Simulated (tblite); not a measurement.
## C$_{4}$H$_{17}$N$_{3}$Si$_{3}$: geometry relaxation

C$_{4}$H$_{17}$N$_{3}$Si$_{3}$, SMILES CC(C)(C)[SiH]1N[SiH2]N[SiH2]N1, computed with GFN2-xTB geometry optimisation, gas phase (tblite 0.8.0).

It belongs to a series of runs on one base structure; here: H on Si replaced by tBu.

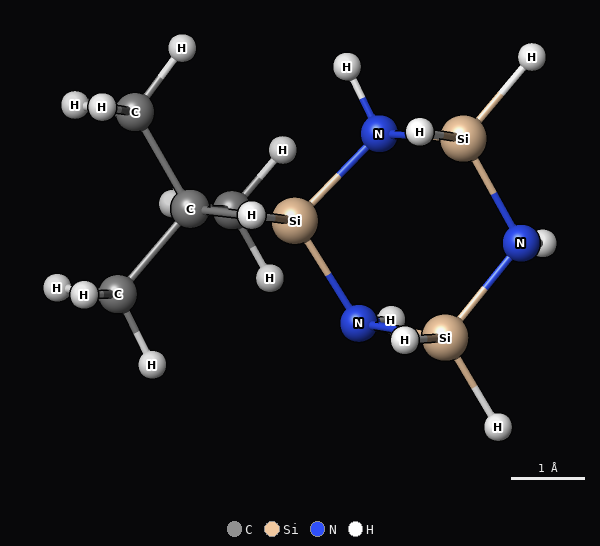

Fig. 1: The input geometry (ball-and-stick view, seen at a tilt). Bond lengths as drawn: C–C 1.55 Å, C–H 1.09 to 1.11 Å, C–Si 1.98 Å, H–N 1.01 to 1.02 Å, H–Si 1.46 to 1.48 Å and N–Si 1.67 to 1.69 Å.

### The input
```
{"job": {"kind": "relax", "xc": "GFN2-xTB", "basis": "xTB"}, "charge": 0, "multiplicity": 1}
C     -2.357100    -1.310700     0.034500
C     -1.619300     0.047900     0.063700
C     -2.190000     0.891800     1.227300
C     -1.858000     0.789700    -1.270500
Si     0.308500    -0.268000     0.381800
N      1.142400     1.194600     0.283500
Si     2.763300     0.937600     0.679100
N      3.322800     0.044100    -0.615900
Si     2.588500    -1.470900    -0.624500
N      0.961200    -1.130900    -0.906000
H     -2.012600    -1.946800    -0.784400
H     -3.444800    -1.157700    -0.111000
H     -2.243100    -1.864500     0.980600
H     -3.270300     1.056500     1.081700
H     -1.727200     1.890500     1.280400
H     -2.065600     0.408100     2.208400
H     -1.360000     1.762800    -1.276500
H     -2.928900     0.949800    -1.424000
H     -1.486700     0.208700    -2.111100
H      0.485400    -0.928000     1.689000
H      0.754900     1.855400     0.961600
H      2.934500     0.287300     1.999100
H      3.431200     2.256900     0.669700
H      3.083500     0.529300    -1.472200
H      2.809500    -2.226400     0.623200
H      3.079100    -2.197700    -1.795700
H      0.878900    -0.582900    -1.759600
```

The first line tells a small driver script what to run in tblite; the rest is the geometry in Å.

Command:
```bash
OMP_NUM_THREADS=1 python <driver script> task.json out
```

### What the program printed
```
step      E/eV     max force
  0    -851.61100    3.677
  1    -852.02880    1.568
  2    -852.14072    0.857
  3    -852.22412    0.812
  4    -852.30631    0.791
  5    -852.36716    0.669
  6    -852.42909    0.425
  7    -852.47353    0.421
  8    -852.51080    0.414
  9    -852.54432    0.326
 10    -852.57662    0.437
 11    -852.61247    0.510
 12    -852.64486    0.376
 13    -852.66690    0.318
 14    -852.68471    0.250
 15    -852.70078    0.269
 16    -852.71620    0.314
 17    -852.72949    0.410
 18    -852.74173    0.298
 19    -852.75162    0.297
 20    -852.76323    0.221
 21    -852.77023    0.220
 22    -852.78312    0.225
 23    -852.79039    0.189
 24    -852.79510    0.111
 25    -852.79844    0.119
 26    -852.80162    0.121
 27    -852.80461    0.143
 28    -852.80777    0.147
 29    -852.81143    0.139
 30    -852.81519    0.136
 31    -852.81861    0.136
 32    -852.82218    0.139
 33    -852.82625    0.129
 34    -852.83126    0.152
 35    -852.83644    0.143
 36    -852.84054    0.108
 37    -852.84384    0.111
 38    -852.84698    0.195
 39    -852.85129    0.198
 40    -852.85564    0.126
 41    -852.85813    0.088
 42    -852.85931    0.076
 43    -852.86125    0.106
 44    -852.86328    0.119
 45    -852.86600    0.163
 46    -852.86894    0.148
 47    -852.86903    0.530
 48    -852.87417    0.135
 49    -852.87669    0.109
 50    -852.88094    0.275
 51    -852.88266    0.160
 52    -852.88750    0.172
 53    -852.89201    0.196
 54    -852.89503    0.125
 55    -852.89215    0.602
 56    -852.89926    0.098
 57    -852.90097    0.068
 58    -852.90461    0.088
 59    -852.90543    0.084
 60    -852.90662    0.071
 61    -852.90752    0.075
 62    -852.90909    0.093
 63    -852.91064    0.098
 64    -852.91207    0.099
 65    -852.91306    0.060
 66    -852.91369    0.124
 67    -852.91428    0.056
 68    -852.91485    0.047
 69    -852.91594    0.069
 70    -852.91649    0.065
 71    -852.91740    0.056
 72    -852.91789    0.056
 73    -852.91839    0.054
 74    -852.91888    0.067
 75    -852.91937    0.052
 76    -852.91996    0.055
 77    -852.92052    0.063
 78    -852.92114    0.062
 79    -852.92162    0.056
 80    -852.92192    0.041
 81    -852.92213    0.042
 82    -852.92240    0.039
 83    -852.92277    0.062
 84    -852.92313    0.052
 85    -852.92338    0.071
 86    -852.92357    0.044
 87    -852.92376    0.038
 88    -852.92395    0.044
 89    -852.92417    0.032
 90    -852.92437    0.031
 91    -852.92458    0.028
 92    -852.92483    0.050
 93    -852.92515    0.056
 94    -852.92548    0.049
 95    -852.92579    0.052
 96    -852.92612    0.043
 97    -852.92657    0.061
 98    -852.92706    0.087
 99    -852.92788    0.073
100    -852.92879    0.052
101    -852.93023    0.058
102    -852.93065    0.063
103    -852.93142    0.062
104    -852.93222    0.154
105    -852.93275    0.050
106    -852.93344    0.058
107    -852.93455    0.061
108    -852.93535    0.051
109    -852.93589    0.057
110    -852.93622    0.047
111    -852.93633    0.068
112    -852.93661    0.041
113    -852.93678    0.028
114    -852.93708    0.027
115    -852.93732    0.030
116    -852.93760    0.035
117    -852.93780    0.030
118    -852.93800    0.028
119    -852.93817    0.032
120    -852.93835    0.029
121    -852.93857    0.029
122    -852.93882    0.037
123    -852.93909    0.046
124    -852.93935    0.054
125    -852.93957    0.053
126    -852.93975    0.037
127    -852.93989    0.022
128    -852.94002    0.023
129    -852.94018    0.026
130    -852.94040    0.032
131    -852.94065    0.028
132    -852.94086    0.029
133    -852.94105    0.047
134    -852.94123    0.026
135    -852.94147    0.030
136    -852.94176    0.030
137    -852.94199    0.040
138    -852.94220    0.051
139    -852.94244    0.052
140    -852.94272    0.043
141    -852.94301    0.034
142    -852.94324    0.030
143    -852.94344    0.029
144    -852.94365    0.034
145    -852.94390    0.035
146    -852.94412    0.034
147    -852.94428    0.023
148    -852.94443    0.027
149    -852.94462    0.036
150    -852.94487    0.044
151    -852.94511    0.035
152    -852.94528    0.023
153    -852.94541    0.032
154    -852.94555    0.026
155    -852.94569    0.035
156    -852.94581    0.022
157    -852.94589    0.014
158    -852.94594    0.013
159    -852.94600    0.015
160    -852.94605    0.017
161    -852.94610    0.015
162    -852.94617    0.017
163    -852.94626    0.027
164    -852.94637    0.030
165    -852.94647    0.025
166    -852.94654    0.018
167    -852.94658    0.012
168    -852.94661    0.014
169    -852.94664    0.016
170    -852.94667    0.012
171    -852.94670    0.010
172    -852.94673    0.011
173    -852.94676    0.015
174    -852.94679    0.017
175    -852.94682    0.011
176    -852.94684    0.008
```

### Trajectory as extended XYZ (Å, eV, eV/Å), 4 of the 177 frames kept, from step=0 to step=176
```
27
Properties=species:S:1:pos:R:3:forces:R:3 step=0 energy=-851.61100
C    -2.3571   -1.3107    0.0345   -0.3340   0.2440   0.1300
C    -1.6193    0.0479    0.0637    0.5820  -0.2300   0.3740
C    -2.1900    0.8918    1.2273   -0.1490   0.0910  -0.1510
C    -1.8580    0.7897   -1.2705   -0.0210  -0.1130   0.4320
Si    0.3085   -0.2680    0.3818   -3.5850  -0.3280   0.7480
N     1.1424    1.1946    0.2835   -1.0780   2.1840   1.2280
Si    2.7633    0.9376    0.6791    1.6130   1.8820   2.0700
N     3.3228    0.0441   -0.6159    1.6650   0.3270  -1.1340
Si    2.5885   -1.4709   -0.6245    1.1980  -2.6880  -0.2780
N     0.9612   -1.1309   -0.9060   -1.0700  -0.8160  -1.3600
H    -2.0126   -1.9468   -0.7844    0.1130   0.2030   0.2010
H    -3.4448   -1.1577   -0.1110    0.4830   0.0300   0.0530
H    -2.2431   -1.8645    0.9806    0.1280   0.3260  -0.4080
H    -3.2703    1.0565    1.0817    0.3260  -0.1080   0.0170
H    -1.7272    1.8905    1.2804   -0.0370  -0.4540  -0.0990
H    -2.0656    0.4081    2.2084    0.0830   0.0640  -0.4910
H    -1.3600    1.7628   -1.2765   -0.0600  -0.1840   0.0790
H    -2.9289    0.9498   -1.4240    0.1030   0.0120   0.0420
H    -1.4867    0.2087   -2.1111    0.0300  -0.0570   0.0610
H     0.4854   -0.9280    1.6890   -0.0530  -0.1570  -0.1500
H     0.7549    1.8554    0.9616   -0.0080   0.0400  -0.6510
H     2.9345    0.2873    1.9991    0.1110   0.0280  -0.3630
H     3.4312    2.2569    0.6697   -0.1310  -0.2210  -0.0290
H     3.0835    0.5293   -1.4722    0.4330   0.0260  -0.0530
H     2.8095   -2.2264    0.6232   -0.1080   0.2940  -0.2910
H     3.0791   -2.1977   -1.7957    0.0200   0.0060  -0.0240
H     0.8789   -0.5829   -1.7596   -0.2540  -0.4010   0.0470
27
Properties=species:S:1:pos:R:3:forces:R:3 step=59 energy=-852.90543
C    -2.4571   -1.2319   -0.0042   -0.0130  -0.0100   0.0090
C    -1.6509    0.0617    0.0906   -0.0390  -0.0200   0.0170
C    -2.2472    0.9130    1.2118   -0.0090  -0.0090  -0.0080
C    -1.7611    0.8106   -1.2380    0.0160  -0.0100   0.0250
Si    0.1567   -0.3668    0.5260   -0.0100   0.0010   0.0000
N     1.0609    1.0868    0.7438   -0.0140   0.0150  -0.0120
Si    2.7776    1.2273    0.6723   -0.0120  -0.0390  -0.0340
N     3.3269    0.0543   -0.4697    0.0750  -0.0250   0.0050
Si    2.6092   -1.4499   -0.9325    0.0020   0.0450   0.0420
N     0.9041   -1.2905   -0.7237    0.0330   0.0470   0.0230
H    -2.0582   -1.8864   -0.7769   -0.0090   0.0190   0.0020
H    -3.5010   -1.0211   -0.2412    0.0110  -0.0030  -0.0060
H    -2.4266   -1.7710    0.9400    0.0010   0.0010  -0.0020
H    -3.3135    1.0786    1.0499    0.0180   0.0100  -0.0300
H    -1.7610    1.8850    1.2741    0.0050  -0.0270  -0.0410
H    -2.1276    0.4156    2.1727   -0.0060   0.0000  -0.0210
H    -1.1716    1.7247   -1.2209   -0.0080   0.0080   0.0360
H    -2.7997    1.0728   -1.4499    0.0290  -0.0070   0.0190
H    -1.3933    0.1920   -2.0543   -0.0130   0.0030   0.0000
H     0.1789   -1.1678    1.7703    0.0210  -0.0130  -0.0010
H     0.5798    1.8670    1.1552   -0.0030  -0.0040  -0.0020
H     3.3596    0.9934    2.0063    0.0310   0.0140  -0.0310
H     3.0964    2.5575    0.1457    0.0240   0.0320   0.0210
H     4.2828    0.1779   -0.7629   -0.0720  -0.0310   0.0300
H     3.1157   -2.5443   -0.0830   -0.0350   0.0390  -0.0450
H     2.8824   -1.6750   -2.3556   -0.0070  -0.0050   0.0140
H     0.3179   -1.6872   -1.4337   -0.0150  -0.0310  -0.0110
27
Properties=species:S:1:pos:R:3:forces:R:3 step=117 energy=-852.93780
C    -2.4587   -1.2395   -0.0257    0.0010   0.0040  -0.0020
C    -1.6408    0.0411    0.1221    0.0010   0.0010   0.0100
C    -2.2825    0.9042    1.2053   -0.0050   0.0000   0.0110
C    -1.6724    0.8088   -1.2000   -0.0010  -0.0080   0.0100
Si    0.1532   -0.3895    0.6237    0.0010   0.0090  -0.0070
N     1.0622    1.0668    0.8006   -0.0070   0.0090  -0.0140
Si    2.7513    1.2965    0.5505    0.0040   0.0090  -0.0070
N     3.3603   -0.1776   -0.1044    0.0140   0.0070  -0.0080
Si    2.5619   -1.3613   -1.0716    0.0130  -0.0150   0.0220
N     0.8956   -1.3117   -0.6323   -0.0090   0.0010  -0.0080
H    -2.0575   -1.8644   -0.8210   -0.0040  -0.0060   0.0050
H    -3.4970   -1.0093   -0.2682    0.0010  -0.0020   0.0000
H    -2.4449   -1.8144    0.8980    0.0010   0.0060  -0.0070
H    -3.3082    1.1613    0.9381   -0.0030  -0.0030   0.0030
H    -1.7266    1.8296    1.3406   -0.0190   0.0100   0.0020
H    -2.3015    0.3786    2.1573    0.0080  -0.0100   0.0070
H    -1.1182    1.7412   -1.1138   -0.0040  -0.0120  -0.0060
H    -2.7004    1.0438   -1.4810    0.0100   0.0050  -0.0060
H    -1.2246    0.2207   -1.9983    0.0000   0.0010   0.0060
H     0.1569   -1.1468    1.8956    0.0060  -0.0020  -0.0210
H     0.5801    1.8502    1.2053   -0.0010  -0.0040  -0.0120
H     3.4601    1.5198    1.8179    0.0060   0.0080   0.0130
H     2.9249    2.4380   -0.3640   -0.0040  -0.0050   0.0060
H     4.3636   -0.2413   -0.1087    0.0010  -0.0230   0.0000
H     3.1756   -2.6551   -0.7354   -0.0180   0.0080  -0.0130
H     2.6594   -1.0854   -2.5154    0.0010   0.0010   0.0170
H     0.3083   -1.9778   -1.1032    0.0070   0.0110  -0.0010
27
Properties=species:S:1:pos:R:3:forces:R:3 step=176 energy=-852.94684
C    -2.4267   -1.2570   -0.0089    0.0010   0.0010   0.0000
C    -1.6535    0.0529    0.1190    0.0030  -0.0030  -0.0010
C    -2.2838    0.8758    1.2394    0.0030  -0.0020  -0.0030
C    -1.7681    0.8276   -1.1931    0.0020   0.0000   0.0000
Si    0.1689   -0.3249    0.5429    0.0010   0.0000   0.0040
N     1.0713    1.1405    0.6709   -0.0060   0.0030  -0.0010
Si    2.7863    1.2785    0.5616   -0.0040   0.0030   0.0020
N     3.3598   -0.2473   -0.0028    0.0020   0.0020   0.0010
Si    2.5801   -1.3790   -1.0453    0.0040  -0.0020   0.0020
N     0.8909   -1.2362   -0.7326   -0.0010   0.0000   0.0030
H    -2.0189   -1.8737   -0.8071   -0.0040   0.0040  -0.0020
H    -3.4769   -1.0654   -0.2331    0.0010  -0.0020   0.0050
H    -2.3749   -1.8254    0.9171    0.0000   0.0020  -0.0010
H    -3.3377    1.0656    1.0321    0.0000   0.0010   0.0040
H    -1.7835    1.8360    1.3468    0.0040  -0.0020  -0.0040
H    -2.2135    0.3497    2.1888   -0.0010  -0.0010  -0.0010
H    -1.2395    1.7761   -1.1273    0.0040   0.0000   0.0020
H    -2.8134    1.0340   -1.4289    0.0000  -0.0020   0.0020
H    -1.3388    0.2575   -2.0141    0.0000   0.0010  -0.0020
H     0.2369   -1.0771    1.8148   -0.0020  -0.0060  -0.0050
H     0.5845    1.9635    0.9788   -0.0010  -0.0030  -0.0060
H     3.4078    1.4961    1.8755    0.0000   0.0020   0.0000
H     3.0840    2.3860   -0.3604    0.0010  -0.0040   0.0010
H     4.3486   -0.3904    0.1081   -0.0020   0.0000  -0.0020
H     3.0975   -2.7064   -0.6846   -0.0030   0.0010   0.0030
H     2.7983   -1.0937   -2.4722    0.0000   0.0030  -0.0040
H     0.2941   -1.8370   -1.2731   -0.0020   0.0030   0.0020
```

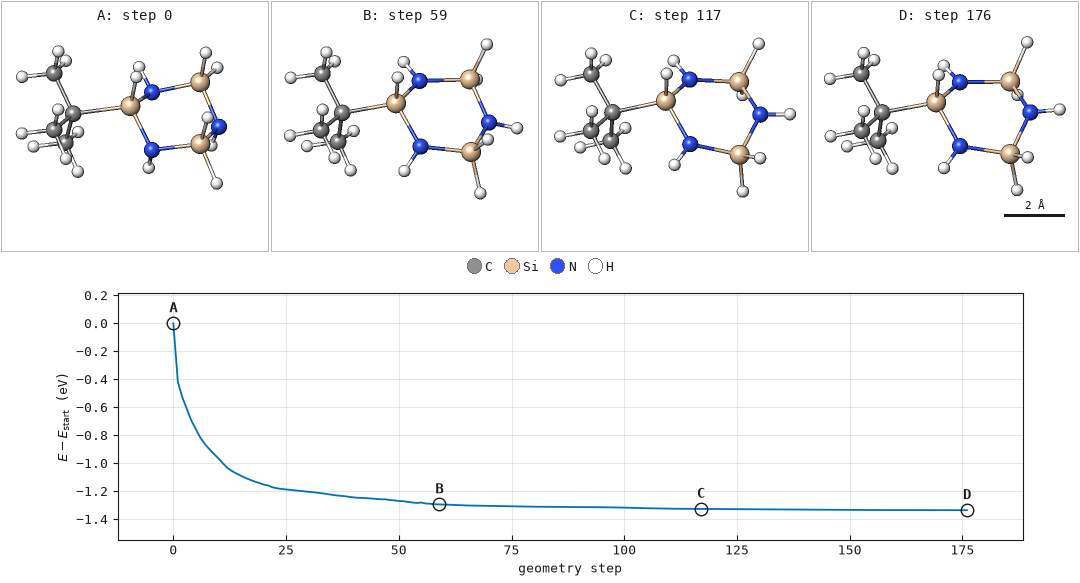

Fig. 2: Frames of the relaxation (ball-and-stick view, seen at a tilt) above the curves, on which the letters mark them (steps are counted from 0).

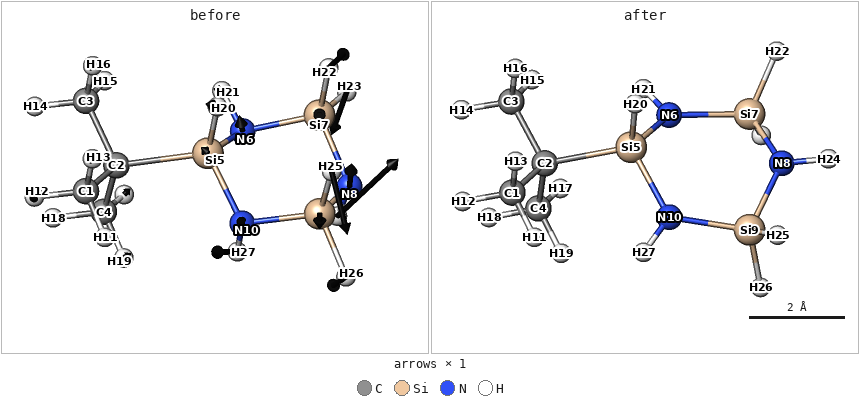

Fig. 3: Before (left) and after (right) the relaxation, at one scale (ball-and-stick view, seen at a tilt). The black arrows give the displacements, at true length. Over 176 geometry steps the energy falls by 1.336 eV. Largest force component: 3.6 eV/Å at the start, 0.006 eV/Å at the end. The largest move after the best rigid fit is that of H24, 2.25 Å. Largest moves by element: H 2.25 Å, N 0.71 Å, Si 0.40 Å, C 0.12 Å. Distances before and after: C2–Si5 1.979 → 1.909 Å, Si7–N8 1.670 → 1.725 Å, Si5–N10 1.682 → 1.726 Å, N8–Si9 1.684 → 1.725 Å. Among the angles that change: Si7–N8–Si9 109.8° → 128.9°, Si5–N6–Si7 109.2° → 125.7°, Si5–N10–Si9 110.5° → 126.0°. (Atoms are counted from 1 in the order of the input.)

### Summary

- outcome: converged
- total energy: −852.9468 eV
- hardware: 1 CPU thread, shared host
- wall time: 2.6 s
- peak memory: 0.18 GiB

Hardware used: one thread of Arm Neoverse V1. The machine was shared with other jobs.
